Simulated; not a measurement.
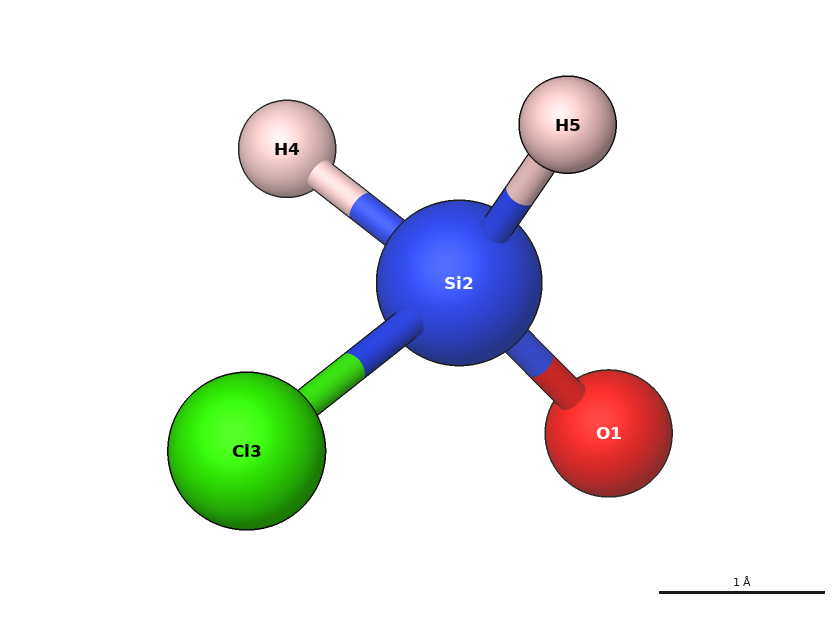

Numbered structure. Charge −1, singlet. The computed structure is the end point of a PBE0-D4/def2-TZVPD optimisation. No frequency run is at hand to confirm it as a minimum.

> What is the geometry at Si2?

Si2 has 4 neighbours (O1 at 1.55, Cl3 at 2.17, H4 at 1.51, H5 at 1.51 Å); the arrangement is tetrahedral.

The PBE0-D4/def2-TZVPD run behind this (5 atoms in its input) took 14 s of wall time on 2 threads of Arm Neoverse V1. The host was shared with other jobs. The program was a development build.
